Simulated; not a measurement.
# Thickness series of a Mo/GaN/ZrN junction, part 7 of 7

Aim: the conductance of Mo/GaN/ZrN junctions as the barrier thickens. The lower electrode is Mo bcc(001), the upper one ZrN rock salt(001); the barrier is GaN zinc blende(001) (Ga and N faces). In the first transport cell, after relaxation, the nearest pair of electrode and barrier is Mo–Ga at 2.81 Å, at a slant, at the lower face and Zr–N at 2.22 Å, at a slant, at the upper one. All share a net of side 3.184 Å, which strains the lower electrode by +1.1 %, the upper one by -2.1 % and the barrier by -1.0 %, against typed lattice constants near PBE's. The first steps treat the bulk electrodes alone.

PBE DFT, plane waves, PAW files (the session's first sound run).

So far, transmission at the Fermi level (a spin, zone mean): step 5 (transmission over a wide range of energy) 0.00561; step 6 (39 atoms, atomic planes in the barrier 4, gap between the …) 0.0240; step 7 (41 atoms, atomic planes in the barrier 6, gap between the …) 0.0176.

### Step 10. Conductance on a fine mesh, 47 atoms

Level of this step: PBE DFT, plane waves, PAW files; ballistic transmission by layer matching between semi-infinite leads.

System of this step: Mo/GaN/ZrN. The cell holds 47 atoms: 11 Mo, 6 Ga, 18 N and 12 Zr. Cell: a = 3.184 Å, b = 3.184 Å, c = 71.428 Å, α = 90.0°, β = 90.0°, γ = 90.0°. Regions: left electrode, 11 atoms (11 Mo); barrier, 12 atoms (6 Ga and 6 N); right electrode, 24 atoms (12 N and 12 Zr). Vacuum lies along c.

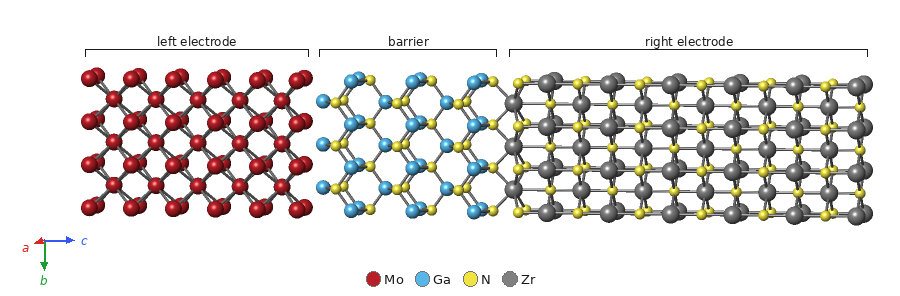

The cell of this step (molybdenum red, gallium blue, nitrogen yellow, zirconium grey). 1×3×1 cells are drawn. Some periodic images of atoms are drawn too.

Barrier layers are added or taken out in the middle, and the relaxed faces stay.

input.yaml

```yaml
crystal:
  lattice:
    - [3.184, 0.0, 0.0]
    - [0.0, 3.184, 0.0]
    - [0.0, 0.0, 71.4275307829]
  atoms:
    - { symbol: Mo, position: [0.0, 0.0, 0.0980014278] }
    - { symbol: Mo, position: [0.5, 0.5, 0.1200116834] }
    - { symbol: Mo, position: [0.0, 0.0, 0.1420219391] }
    - { symbol: Mo, position: [0.5, 0.5, 0.1640321947] }
    - { symbol: Mo, position: [0.0, 0.0, 0.1860424504] }
    - { symbol: Mo, position: [0.5, 0.5, 0.2080527061] }
    - { symbol: Mo, position: [0.0, 0.0, 0.2300629617] }
    - { symbol: Mo, position: [0.5, 0.5, 0.2520732174] }
    - { symbol: Mo, position: [0.0, 0.0, 0.274083473] }
    - { symbol: Mo, position: [0.5, 0.5, 0.2960937287] }
    - { symbol: Mo, position: [0.0, 0.0, 0.3156524898] }
    - { symbol: Ga, position: [0.5, 0.5, 0.3392501703] }
    - { symbol: "N", position: [0.0, 0.5, 0.3563134127] }
    - { symbol: Ga, position: [0.0, 0.0, 0.3724765192] }
    - { symbol: "N", position: [0.5, 0.0, 0.388495802] }
    - { symbol: Ga, position: [0.5, 0.5, 0.4046983876] }
    - { symbol: "N", position: [0.0, 0.5, 0.4206398031] }
    - { symbol: Ga, position: [0.0, 0.0, 0.4368423887] }
    - { symbol: "N", position: [0.5, 0.0, 0.4527838041] }
    - { symbol: Ga, position: [0.5, 0.5, 0.4689863897] }
    - { symbol: "N", position: [0.0, 0.5, 0.4849278051] }
    - { symbol: Ga, position: [0.0, 0.0, 0.5012045541] }
    - { symbol: "N", position: [0.5, 0.0, 0.5171407764] }
    - { symbol: "N", position: [0.0, 0.0, 0.5476457369] }
    - { symbol: Zr, position: [0.5, 0.5, 0.5388880424] }
    - { symbol: "N", position: [0.5, 0.5, 0.5776157062] }
    - { symbol: Zr, position: [0.0, 0.0, 0.5776157062] }
    - { symbol: "N", position: [0.0, 0.0, 0.6100539928] }
    - { symbol: Zr, position: [0.5, 0.5, 0.6100539928] }
    - { symbol: "N", position: [0.5, 0.5, 0.6424922794] }
    - { symbol: Zr, position: [0.0, 0.0, 0.6424922794] }
    - { symbol: "N", position: [0.0, 0.0, 0.674930566] }
    - { symbol: Zr, position: [0.5, 0.5, 0.674930566] }
    - { symbol: "N", position: [0.5, 0.5, 0.7073688526] }
    - { symbol: Zr, position: [0.0, 0.0, 0.7073688526] }
    - { symbol: "N", position: [0.0, 0.0, 0.7398071392] }
    - { symbol: Zr, position: [0.5, 0.5, 0.7398071392] }
    - { symbol: "N", position: [0.5, 0.5, 0.7722454258] }
    - { symbol: Zr, position: [0.0, 0.0, 0.7722454258] }
    - { symbol: "N", position: [0.0, 0.0, 0.8046837124] }
    - { symbol: Zr, position: [0.5, 0.5, 0.8046837124] }
    - { symbol: "N", position: [0.5, 0.5, 0.837121999] }
    - { symbol: Zr, position: [0.0, 0.0, 0.837121999] }
    - { symbol: "N", position: [0.0, 0.0, 0.8695602856] }
    - { symbol: Zr, position: [0.5, 0.5, 0.8695602856] }
    - { symbol: "N", position: [0.5, 0.5, 0.9019985722] }
    - { symbol: Zr, position: [0.0, 0.0, 0.9019985722] }
kpoints:
  mp_grid: { grid: [8, 8, 1] }
scf:
  occupations: { method: fermi_dirac, width: 0.1 }
  max_iter: 150
hamiltonian:
  xc: pbe
output:
  transmission:
    kmesh: [26, 26]
    e_range: [-0.26, 0.27]
    de: 0.0375
    leads: [[4, 5], [35, 37]]
```

The run is started by

```sh
dft run input.yaml --threads 4 --pin off --max-ram 10240MiB --backend cpu --events-out ev --progress --plain --runs-dir out
```

Numbers of over 12 decimals in the logs are rounded to 6 here.

Log:

```text
Engine: dft, aarch64-unknown-linux-gnu
Pseudopotentials: kind: paw
Pseudopotential: Mo, paw, valence charge 14, recommended cutoff 420 eV (normal), Mo.paw
Pseudopotential: Ga, paw, valence charge 13, recommended cutoff 420 eV (normal), Ga.paw
Pseudopotential: N, paw, valence charge 5, recommended cutoff 420 eV (normal), N.paw
Pseudopotential: Zr, paw, valence charge 12, recommended cutoff 420 eV (normal), Zr.paw
Functional definition: PBE
  parameter kappa = 0.804
  parameter beta = 0.066725
  exchange = pbe_x(kappa = kappa, mu = beta*pi^2/3)
  correlation = pbe_c(beta = beta)
Crystal: 47 atoms, lattice volume = 724.122 Å³
Basis set: ecut = 420 eV, 14223 PW (Γ)
Bands: 280, of which v1, the nominal top of the filled ones, is band 233 counted from 1 (232 counted from 0)
Symmetry: 4 space group operations
Space group: Pmm2 (ITA 25), of the structure as read, at distance tolerance 9.0e-5 Å
k-points: 25 of 64
Non-local potential: Mo, projectors of the file, l = 0: 3, l = 1: 2, l = 2: 2, l = 3: 1
Non-local potential: Ga, projectors of the file, l = 0: 2, l = 1: 2, l = 2: 3, l = 3: 1
Non-local potential: N, projectors of the file, l = 0: 2, l = 1: 2, l = 2: 1
Non-local potential: Zr, projectors of the file, l = 0: 3, l = 1: 2, l = 2: 2, l = 3: 2
PAW form: soft (Blöchl's): semilocal exchange-correlation on the pseudo side does not see the compensation charge
PAW one-centre angular grid: Mo, 590 points (default); XC on 64 Gauss nodes
PAW one-centre angular grid: Ga, 590 points (default); XC on 64 Gauss nodes
PAW one-centre angular grid: N, 110 points (default); XC on 64 Gauss nodes
PAW one-centre angular grid: Zr, 590 points (default); XC on 64 Gauss nodes
Initial density: superposition of atomic densities (neutral atoms: chi_scale 0, normalization atom), corrected by the library's trained network
Initial wavefunctions: pseudopotential atomic-orbital guess
Functional: x = pbe(κ = 0.804, μ = 0.219515), c = pbe(β = 0.066725)
SCF iter   1: F=—  HF=-134374.939113 eV  |F-HF|=—  |Δ(HF+E_count)|=         —  Δρ=1.27e-2  dr2=2.70e2  ethr=1.77e-3  ⟨swp⟩=8.2  Hψ=28809  notcnv=0  defer=17
preconditioner: auto → LDOS  [metal: Δε(μ)=0.003 eV  Ē_g=13.355 eV  σ=0.100 eV  W_gap=0.01  n_scr=204 (ndim 8)  ℏωp=25.9 eV  f_vac=0.153  D(μ)=16.66/eV (n_scr^D=90)  β→1.0]
SCF iter   2: F=—  HF=-134374.346152 eV  |F-HF|=—  |Δ(HF+E_count)|=   5.93e-1  Δρ=5.00e-3  dr2=1.68e1  ethr=1.77e-3  ⟨swp⟩=2.6  Hψ=8473  notcnv=0  defer=28
SCF iter   3: F=—  HF=-134374.254559 eV  |F-HF|=—  |Δ(HF+E_count)|=   9.16e-2  Δρ=2.09e-3  dr2=7.13e-1  ethr=1.77e-3  ⟨swp⟩=2.2  Hψ=8085  notcnv=0  defer=30
SCF iter   4: F=—  HF=-134374.250235 eV  |F-HF|=—  |Δ(HF+E_count)|=   4.32e-3  Δρ=8.10e-4  dr2=2.97e-2  ethr=1.53e-4  ⟨swp⟩=1.9  Hψ=7618  notcnv=0  defer=39
SCF iter   5: F=—  HF=-134374.249287 eV  |F-HF|=—  |Δ(HF+E_count)|=   9.48e-4  Δρ=1.81e-4  dr2=5.32e-3  ethr=6.38e-6  ⟨swp⟩=2.2  Hψ=9572  notcnv=0  defer=31
SCF iter   6: F=—  HF=-134374.249303 eV  |F-HF|=—  |Δ(HF+E_count)|=   1.61e-5  Δρ=1.35e-4  dr2=7.20e-4  ethr=1.14e-6  ⟨swp⟩=2.1  Hψ=9169  notcnv=0  defer=31
SCF iter   7: F=—  HF=-134374.249260 eV  |F-HF|=—  |Δ(HF+E_count)|=   4.35e-5  Δρ=4.71e-5  dr2=9.99e-5  ethr=1.55e-7  ⟨swp⟩=2.7  Hψ=10118  notcnv=0  defer=30
SCF iter   8: F=—  HF=-134374.249770 eV  |F-HF|=—  |Δ(HF+E_count)|=   5.10e-4  Δρ=3.60e-5  dr2=2.93e-5  ethr=2.14e-8  ⟨swp⟩=2.8  Hψ=10808  notcnv=0  defer=30
SCF iter   9: F=—  HF=-134374.249770 eV  |F-HF|=—  |Δ(HF+E_count)|=   5.17e-7  Δρ=2.10e-5  dr2=1.11e-5  ethr=6.28e-9  ⟨swp⟩=3.0  Hψ=11454  notcnv=0  defer=30
SCF iter  10: F=—  HF=-134374.249769 eV  |F-HF|=—  |Δ(HF+E_count)|=   5.18e-7  Δρ=7.42e-6  dr2=2.23e-6  ethr=2.39e-9  ⟨swp⟩=2.4  Hψ=10387  notcnv=0  defer=30
```

Wall time 4.7 min (4 threads of Arm Neoverse V1, shared host); peak memory 5.9 GiB.

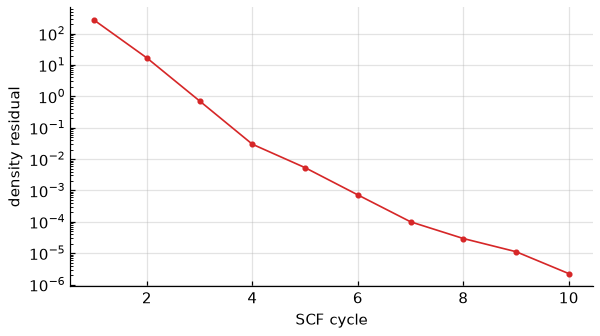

Residual by cycle in this run.

The run was cut off at its time limit.

After 10 cycles the residual stands at 2.2e-6.

### Step 11. Fit against thickness

This step: Fit of the logarithm of the conductance against the barrier's thickness, from PBE DFT, plane waves, PAW files.

No new run: the logarithm is fitted against the thickness.

This step gave:

* decay constant of the conductance: 0.19 Å⁻¹
* r.m.s. misfit of ln G: 0

From the end points alone, β = ln(1.76e+13 / 7.3e+12) / 4.60 Å = 0.88 / 4.60 Å = 0.19 Å⁻¹. One end point carries an error estimate of 132 %; a factor of 2.3 on it would move β by 0.18 Å⁻¹.

### Step 12. What came out

| Item | Value |
| --- | --- |
| 1/G at 7.07 Å gap | 0.0568 Ω um² |
| 1/G at 11.7 Å gap | 0.137 Ω um² |
| decay constant β | 0.19 Å⁻¹ |

A fit of ln G against d gives β = 0.19 Å⁻¹, and step by step the slopes are 0.19 and 0.19 Å⁻¹. They agree within a fifth, so G falls as one exponential, by a factor of ten every 12 Å. At the Fermi level the layers of the barrier in the wide-window run (8 planes) hold from 0.0091 to 0.23 states an eV and atom. A semilocal functional narrows gaps, which tends to make the decay too slow. The program's largest error estimate on these conductances is 132 %, from the leads' potential steps, in the run that gave 7.3e12 S/m², so that value may be off by a large factor, and what is derived from it shares the doubt. In 3 of these 3 runs a lead's potential steps by more than 25 meV, which the program flags as too much. No spin-orbit coupling, phonons, disorder or image charges enter; the interfaces are ordered, one cell wide and lattice-matched by strain. Semilocal gaps are too small, which can bring a band edge of the barrier nearer to the Fermi level than it is.

[Logs are printed without paths, hosts, clocks, repeated set-up lines and the standing remarks that a program may print on its own settings, such as how far it seeks lower states.]

[Hosts, paths, dates, database ids (printed as entryN), source tags and the programs' standing remarks are cut or masked in the printed files.]
